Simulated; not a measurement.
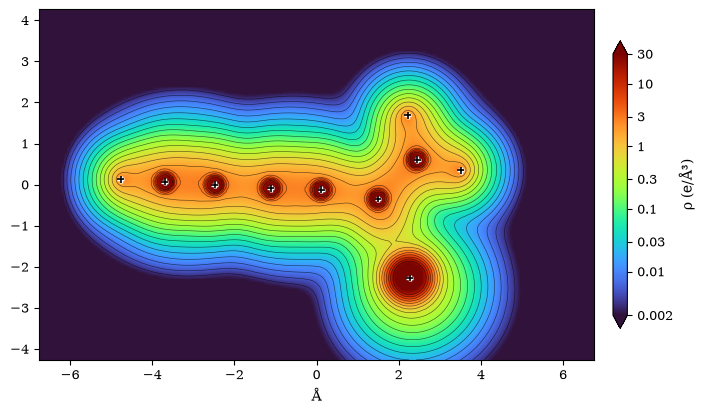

The electron density on a plane through atoms (crosses mark nuclei in the plane).

Theory: isolated molecule in a Gaussian basis; Kohn-Sham density functional theory, functional PBE0.

Candidates:
A. CH5MoNS2
B. C6H3Ga
C. CH4O2Zn

Question: Which system is this?

Answer: Candidate B: C6H3Ga on the molecular plane, which holds C, Ga and H. C–C (1.22 Å): ρ at the midpoint is about 2.6 e/Å³. C–Ga (2.07 Å): ρ at the midpoint is about 0.66 e/Å³.

Cost: 3 timed runs behind this (inputs of 8 to 10 atoms) needed 6.6 to 15 s of wall time each, on 2 threads of Arm Neoverse V1 or Arm Neoverse V2. The hosts were shared, and the program was a development build.
